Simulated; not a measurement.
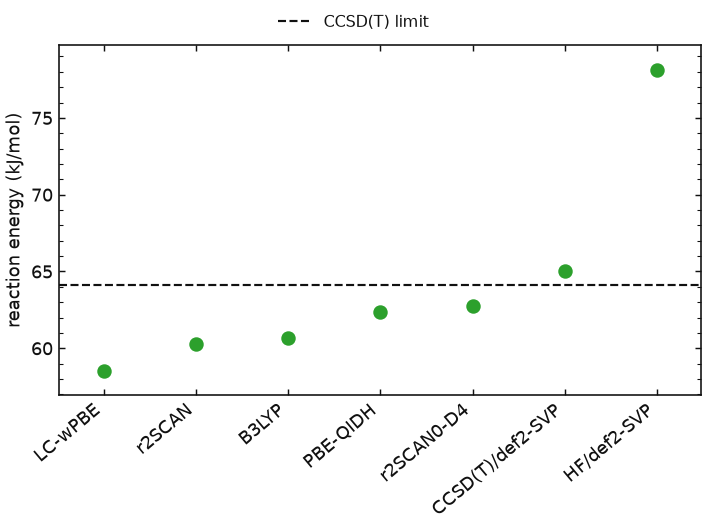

Electronic reaction energy of InSiH₄OBr ([SiH3][O][InH][Br]) + C₂H₇NO (NCCO) → C₂H₉NOSi (OCCN[SiH3]) + InH₂OBr ([OH][InH][Br]) (SMILES in brackets) at several levels (functionals in def2-TZVPP unless a basis is named), isolated molecules at PBE0-D4 triple-zeta geometries, minima by their frequencies, no zero-point or thermal terms. The line is frozen-core CCSD(T) at the basis limit (MP2 extrapolated from triple and quadruple zeta, plus CCSD(T) less MP2 in a smaller set). PBE-QIDH holds a correlation term that converges slowly with the basis, so part of the distance to the limit is basis error. No dispersion term is added to LC-wPBE, r2SCAN, B3LYP and PBE-QIDH. The distance of CCSD(T)/def2-SVP and HF/def2-SVP to the limit includes basis error. Core potentials past Kr.

Question: What do zero-point energy and temperature add?

Answer: Zero-point change −3.6 kJ/mol; at 298.15 K and 1 bar the CCSD(T) limit plus thermal terms gives an enthalpy of reaction of 60.0 and a free energy of 62.9 kJ/mol (harmonic PBE0-D4 modes, ideal gas).

Question: Which level comes closest to the line (CCSD(T) limit), and which misses most?

Answer: Closest CCSD(T)/def2-SVP (65.0 kJ/mol), against 64.1 kJ/mol; farthest HF/def2-SVP (78.2 kJ/mol).

Known limits of this run: no scalar relativity up to krypton; outer-core shells are correlated without core-valence functions, which makes the correlated values less sure; spin-orbit coupling is left out, and with In it can shift these values; one conformer of each flexible molecule.
